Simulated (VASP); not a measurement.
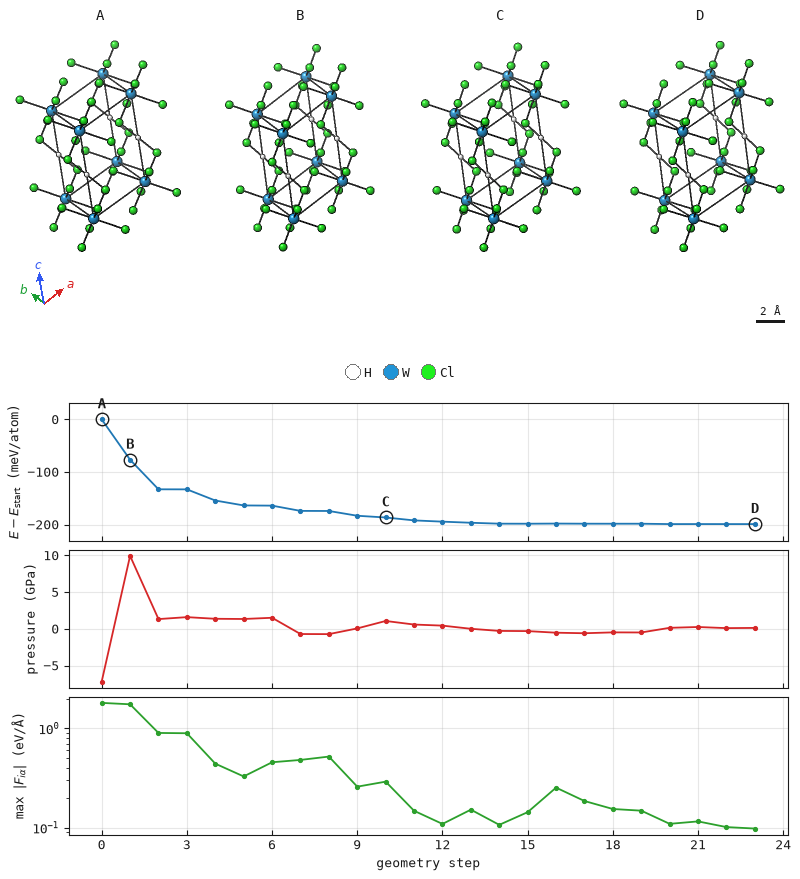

Frames of a relaxation of a crystal of HWCl6 (a generated structure, set up in P-1), marked on the history of the run. A ball-and-stick model of the cell of the calculation, reduced to other axes, seen slightly off an axis. Lengths and directions refer to the drawn axes.

The run lets cell and atoms move.

Method: VASP 6.6.1, Kohn-Sham DFT of a periodic cell, PBE, VASP PAW PBE potentials, recommended.

The input:
```
SYSTEM = HWCl6
PREC = Normal
ENCUT = 520
EDIFF = 1E-4
ISMEAR = 0
SIGMA = 0.15
LREAL = .FALSE.
LASPH = .TRUE.
NELM = 60
ALGO = Fast
ISIF = 3
LWAVE = .FALSE.
LCHARG = .FALSE.
GGA = PE
IBRION = 2
NSW = 24
EDIFFG = -0.08
```

Command:
```bash
cat potpaw_PBE.64/H/POTCAR potpaw_PBE.64/W_sv/POTCAR potpaw_PBE.64/Cl/POTCAR > POTCAR
mpirun -np 1 vasp_std > vasp.out
```

Describe the path.

The relaxation stopped without meeting its thresholds, so the last structure isn't shown to be converged. The largest moves relative to the cell, 0.39 Å, are those of Cl atoms. W and H stay in place. Cell: a 6.198 → 6.677 Å (+7.7 %), b 6.198 → 6.594 Å (+6.4 %), c 6.700 → 6.627 Å (−1.1 %), α 62.5° → 64.5°, β 62.5° → 61.6°, γ 60.0° → 60.6°. Volume +14.7 %. Some distances before and after: Cl–H 1.798 → 1.566 Å, Cl–W 2.471 → 2.295 Å, Cl–W 2.471 → 2.320 Å, Cl–W 2.471 → 2.416 Å. Among the angles between lasting bonds that change: Cl–W–Cl 92.6° → 90.4°, Cl–W–Cl 87.4° → 89.6°. The space group stays P-1 (No. 2). The energy falls by 199 meV per atom in 23 geometry steps. Largest force component: 1.8 eV/Å at the start, 0.098 eV/Å at the end. Pressure: −7.18 GPa at the start and 0.12 GPa at the end. The volume changes by over a tenth within one run on a fixed set of plane waves, so the end point should be relaxed again from the new cell. It ran on 1 thread of Intel(R) Xeon(R) Platinum 8488C (Sapphire Rapids) (shared host). From step 0 to 1: Cl atoms move most (0.11 Å), volume −14.6 %, energy −76.8 meV per atom. From step 1 to 10: Cl atoms move most (0.15 Å), volume +19.2 %, energy −110 meV per atom. From step 10 to 23: Cl atoms move most (0.13 Å), volume +12.7 %, energy −12.5 meV per atom.

Run time: the PBE cell relaxation behind this (8 atoms in its input) lasted 7.4 min of wall time on one MPI rank of Intel Xeon Platinum 8488C (Sapphire Rapids). The machine was shared, so the time is rough.
